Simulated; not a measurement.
## Electronic structure of FH$_{4}$NOZn in real space

```xyz
8

Zn   -0.8595   -0.3015   -0.0726
F    -1.2780    0.6312   -1.5579
O    -1.1305   -1.4365    1.3004
H     0.9055    1.1252   -1.0166
N     1.1045    0.5844   -0.1696
H    -2.0233   -1.8042    1.2959
H     1.9008   -0.0283   -0.3519
H     1.3804    1.2297    0.5723
```

Level of theory: UKS B3LYP-D4/def2-SVP.

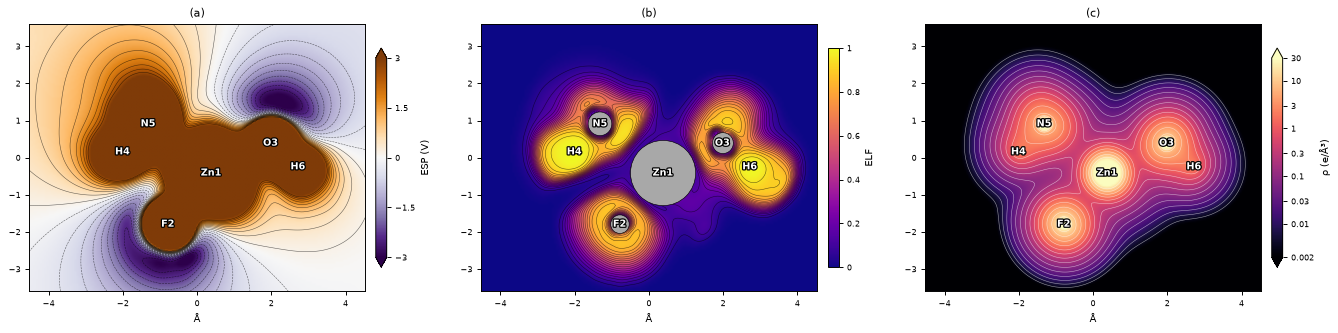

Figure 1. (a) electrostatic potential; (b) electron localisation function; (c) total electron density on the plane of atoms Zn1, O3 and H6. Grey discs cover the atomic cores in the ELF map.

**Read the bonding off the picture.**

- Atoms in the plane: Zn, F, O, H and N.
- Zn–O (1.80 Å): ρ at the midpoint is about 0.81 e/Å³; the ELF peaks at about 0.85 in the valence shell of O, 0.6 Å from its nucleus, and is about 0.15 at the midpoint.
- Zn–F (1.80 Å): ρ at the midpoint is about 0.72 e/Å³; the ELF peaks at about 0.80 in the valence shell of F, 0.5 Å from its nucleus, and is about 0.15 at the midpoint.
- Zn–N (2.16 Å): the density is about 0.42 e/Å³ at the midpoint; the ELF peaks at about 0.95 in the valence shell of N, 0.6 Å from its nucleus, and is about 0.20 at the midpoint.
- O–H (0.97 Å): the density is about 3.6 e/Å³ at the midpoint; the ELF climbs to about 1 towards the hydrogen, as it does in any bond to H; a covalent bond by its length.
- N–H (1.02 Å): the density is about 2.8 e/Å³ at the midpoint; the ELF climbs to about 1 towards the hydrogen; an ordinary covalent bond to hydrogen.
- The ELF also peaks beside F2 and O3, away from the bonds: lone-pair regions.
- In this plane, outside the dense part of the molecule, the potential is most negative (−3.3 V) near O3.

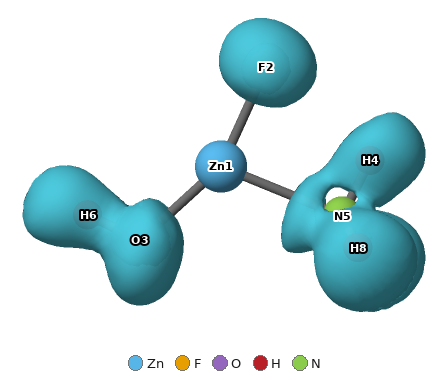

Figure 2. Isosurface of the electron localisation function at 0.75 (cyan), seen across its widest extent. Only the valence region is drawn (cores and ρ < 0.01 e/Å³ removed).

**Identify the bonds, lone pairs and shells in this picture.**

At this value the surface marks out one region wrapped around F (its valence shell), one joined region spread over several atoms (H, N), in which their bonds and any lone pairs are merged and one joined region spread over several atoms (H, O), in which their bonds and any lone pairs are merged.

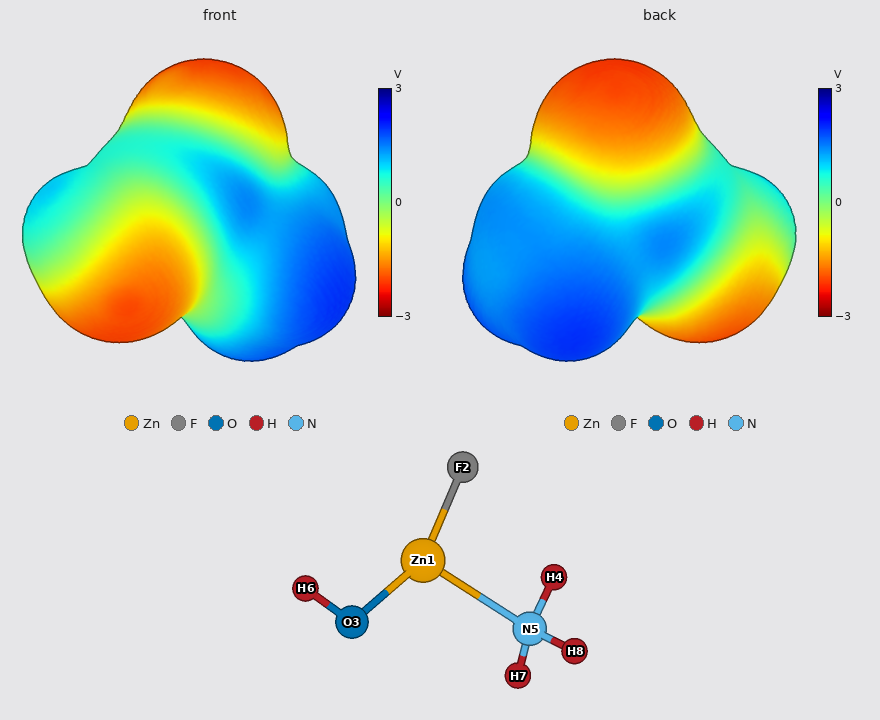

Figure 3. The molecular electrostatic potential painted on the density surface at 0.001 e/bohr³, seen from the front and from behind; the colour scale runs from red (negative) to blue (positive). The bare structure is drawn below in the same view.

**Which sites attract a positive test charge, and which a negative one?**

A positive charge is drawn to the negative regions and a negative charge to the positive ones. The most negative region (about −2.1 V, or −48 kcal/mol for a unit charge) lies over F2, the most positive (about +2.0 V, or +46 kcal/mol for a unit charge) over H7 and H8.

Run time: the B3LYP-D4/def2-SVP relaxation behind this (8 atoms in its input) needed 38 s on 2 threads of Intel Xeon Gold 6455B (Sapphire Rapids), with a peak memory of 0.3 GiB. The command was `dft run input.yaml --threads 2 --pin off --max-ram 3072MiB --backend cpu --events-out ev --progress --plain --runs-dir out`. The host was shared, and the program was a development build.
